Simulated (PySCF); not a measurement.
**Excited-state calculation, with input and output: CH5ClOSi**

CH5ClOSi, computed with TDDFT CAM-B3LYP/def2-SVPD, vertical, gas phase, core orbitals frozen in the response (PySCF 2.14.0).

The geometry comes from this level: PBE0-D3(BJ)/def2-SVPD.

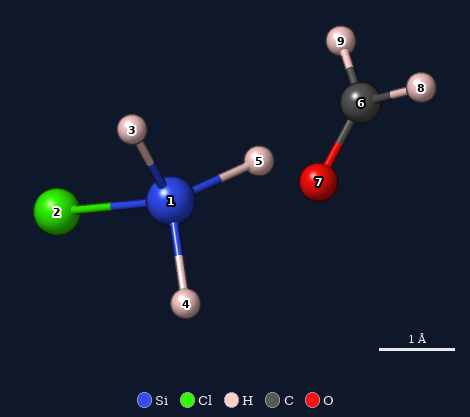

Fig. 1: The structure as given in the input (ball-and-stick view, seen at a tilt; atoms are numbered from 1 in the order of the input). Bond lengths as drawn: Cl–Si 2.10 Å, C–H 1.11 Å, C–O 1.20 Å and H–Si 1.48 to 1.49 Å.

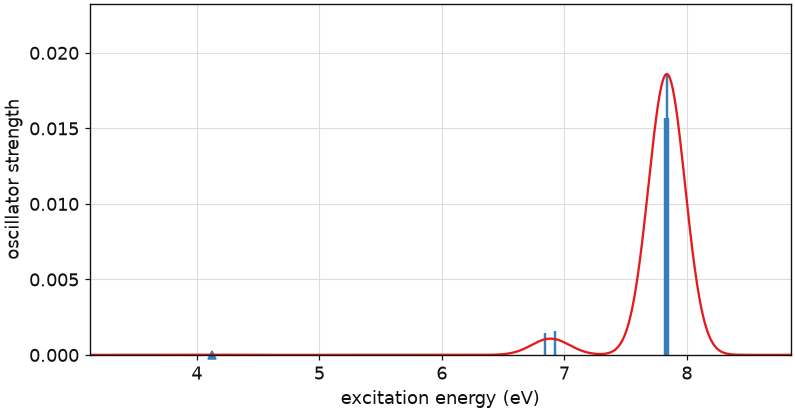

Fig. 2: Computed excitations as sticks (degenerate states added up, dark ones marked on the axis), with a Gaussian envelope of 0.35 eV full width at half maximum, scaled to the tallest. Of the 6 states the lowest lies at 4.12 eV (f = 0.000); the strongest line is at 7.84 eV, or 158 nm (f = 0.019).

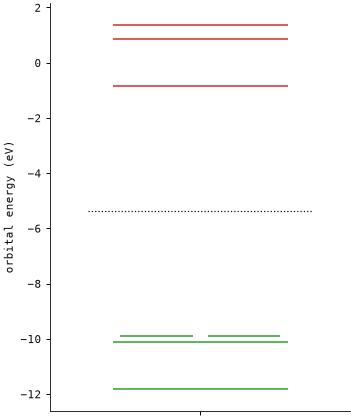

Fig. 3: Orbital energies near the frontier; the dotted line parts filled from empty levels, and levels within 0.02 eV of each other stand side by side. Highest filled −9.89 eV, lowest empty −0.83 eV, 9.06 eV apart.

The input and output of the run follow.

### Input
```
{"job": {"kind": "uv", "xc": "CAM-B3LYP", "basis": "def2-SVPD", "nstates": 6, "ntriplets": 2}, "charge": 0, "multiplicity": 1, "parts": [{"atoms": "0-4", "charge": 0, "multiplicity": 1}, {"atoms": "5-8", "charge": 0, "multiplicity": 1}]}
Si     0.145880    -0.284291     0.080644
Cl     0.817239     1.708114     0.072083
H     -1.287964    -0.211756     0.460445
H      0.373035    -0.795984    -1.290848
H      0.970683    -0.966122     1.112332
C     -0.988793    -3.292941     1.245255
O     -0.725399    -2.852991     0.158727
H     -1.371427    -4.328703     1.377287
H     -0.862465    -2.682227     2.168934
```

The first line tells a small driver script what to run in PySCF; the rest is the geometry in Å.

Launch command:
```bash
OMP_NUM_THREADS=1 python <driver script> task.json out
```

### Log
```
coarse grid: 8520 points
cycle   1  E = -865.4688688631  dE =  8.410e-02  |g| = 7.379e-01  |ddm| = 3.282e+00
cycle   2  E = -865.2767086747  dE =  1.922e-01  |g| = 1.285e+00  |ddm| = 1.447e+00
cycle   3  E = -865.5893614328  dE = -3.127e-01  |g| = 7.581e-02  |ddm| = 8.385e-01
cycle   4  E = -865.5907471560  dE = -1.386e-03  |g| = 3.511e-02  |ddm| = 1.484e-01
cycle   5  E = -865.5910520962  dE = -3.049e-04  |g| = 4.751e-03  |ddm| = 4.542e-02
cycle   6  E = -865.5910586457  dE = -6.550e-06  |g| = 1.276e-03  |ddm| = 7.906e-03
final grid: 72952 points
cycle   7  E = -865.6997446956  dE = -8.731e-06  |g| = 2.662e-03  |ddm| = 2.172e-02
cycle   8  E = -865.6997433978  dE =  1.298e-06  |g| = 3.944e-03  |ddm| = 5.476e-03
cycle   9  E = -865.6997462202  dE = -2.822e-06  |g| = 3.973e-04  |ddm| = 2.668e-03
cycle  10  E = -865.6997462575  dE = -3.732e-08  |g| = 9.951e-05  |ddm| = 4.912e-04
cycle  11  E = -865.6997462604  dE = -2.872e-09  |g| = 2.274e-05  |ddm| = 1.614e-04
cycle  12  E = -865.6997462606  dE = -1.642e-10  |g| = 7.661e-06  |ddm| = 3.531e-05
converged SCF energy = -865.6997462606

Static polarisability (au): isotropic 60.780, principal 49.454 56.027 76.860

Singlet excitations
state   eV       nm        f      main configurations
  1   4.1244    300.6   0.00003   H-2->L 0.95
  2   6.8451    181.1   0.00142   H-1->L 0.65, H->L 0.27
  3   6.9254    179.0   0.00157   H->L 0.65, H-1->L 0.27
  4   7.8255    158.4   0.01570   H->L+2 0.39, H-1->L+2 0.22, H->L+3 0.20
  5   7.8353    158.2   0.01859   H-1->L+2 0.39, H-1->L+3 0.21, H->L+2 0.19
  6   7.8485    158.0   0.01567   H-2->L+1 0.77, H-2->L+2 0.12

Triplet excitations (Tamm-Dancoff, eV): 3.4802 5.9091

== part 1 alone, relaxed ==
coarse grid: 5112 points
cycle   1  E = -751.2144287236  dE = -1.358e-01  |g| = 2.418e-01  |ddm| = 2.100e+00
cycle   2  E = -751.2227725585  dE = -8.344e-03  |g| = 1.978e-01  |ddm| = 6.033e-01
cycle   3  E = -751.2341991523  dE = -1.143e-02  |g| = 1.132e-02  |ddm| = 2.700e-01
cycle   4  E = -751.2342488932  dE = -4.974e-05  |g| = 3.458e-03  |ddm| = 4.433e-02
cycle   5  E = -751.2342527406  dE = -3.847e-06  |g| = 7.279e-04  |ddm| = 8.145e-03
final grid: 39792 points
cycle   6  E = -751.3171434161  dE = -1.933e-06  |g| = 9.167e-04  |ddm| = 1.030e-02
cycle   7  E = -751.3171435026  dE = -8.648e-08  |g| = 7.142e-04  |ddm| = 2.148e-03
cycle   8  E = -751.3171436351  dE = -1.325e-07  |g| = 3.118e-05  |ddm| = 9.364e-04
cycle   9  E = -751.3171436355  dE = -3.977e-10  |g| = 1.100e-05  |ddm| = 8.198e-05
converged SCF energy = -751.3171436355

Static polarisability (au): isotropic 42.419, principal 39.011 39.011 49.234

Singlet excitations
state   eV       nm        f      main configurations
  1   7.3504    168.7   0.01348   H->L 0.93
  2   7.3509    168.7   0.01351   H-1->L 0.93
  3   8.4367    147.0   0.01012   H->L+1 0.92
  4   8.4371    147.0   0.01012   H-1->L+1 0.92
  5   8.7113    142.3   0.00000   H->L+3 0.47, H-1->L+2 0.47
  6   8.9821    138.0   0.00887   H->L+2 0.34, H-1->L+3 0.34, H-2->L 0.17

Triplet excitations (Tamm-Dancoff, eV): 6.9371 6.9374

== part 2 alone, relaxed ==
coarse grid: 3416 points
cycle   1  E = -114.2372760462  dE =  1.951e-01  |g| = 7.274e-01  |ddm| = 2.151e+00
cycle   2  E = -114.0098789151  dE =  2.274e-01  |g| = 1.338e+00  |ddm| = 1.256e+00
cycle   3  E = -114.3501073438  dE = -3.402e-01  |g| = 3.195e-02  |ddm| = 8.214e-01
cycle   4  E = -114.3503277996  dE = -2.205e-04  |g| = 1.233e-02  |ddm| = 3.919e-02
cycle   5  E = -114.3503601258  dE = -3.233e-05  |g| = 3.827e-03  |ddm| = 1.248e-02
cycle   6  E = -114.3503637419  dE = -3.616e-06  |g| = 1.070e-03  |ddm| = 4.335e-03
final grid: 33160 points
cycle   7  E = -114.3762808274  dE = -5.184e-06  |g| = 2.460e-03  |ddm| = 1.579e-02
cycle   8  E = -114.3762790135  dE =  1.814e-06  |g| = 4.066e-03  |ddm| = 4.060e-03
cycle   9  E = -114.3762819918  dE = -2.978e-06  |g| = 8.188e-05  |ddm| = 2.338e-03
cycle  10  E = -114.3762819941  dE = -2.283e-09  |g| = 4.909e-05  |ddm| = 1.542e-04
cycle  11  E = -114.3762819947  dE = -6.345e-10  |g| = 1.094e-05  |ddm| = 6.042e-05
converged SCF energy = -114.3762819947

Static polarisability (au): isotropic 17.442, principal 12.755 17.604 21.968

Singlet excitations
state   eV       nm        f      main configurations
  1   3.9878    310.9   0.00000   H->L 0.99
  2   7.4531    166.4   0.02874   H->L+1 0.97
  3   8.8921    139.4   0.06052   H->L+3 0.94
  4   9.0103    137.6   0.10712   H->L+2 0.99
  5   9.2101    134.6   0.00031   H-2->L 0.98
  6   9.5343    130.0   0.00000   H->L+4 0.99

Triplet excitations (Tamm-Dancoff, eV): 3.3243 5.9680
```

### Results in brief

```tsv
quantity	value
outcome	converged
total energy	−865.699746 hartree
HOMO	−9.89 eV
LUMO	−0.83 eV
dipole moment	4.67 D
mean polarisability	60.78 a.u.
lowest singlet excitation	4.12 eV
hardware	1 CPU thread, shared host
wall time	14 s
peak memory	0.64 GiB
```

Hardware: one thread of Arm Neoverse V1. The machine was shared with other jobs.
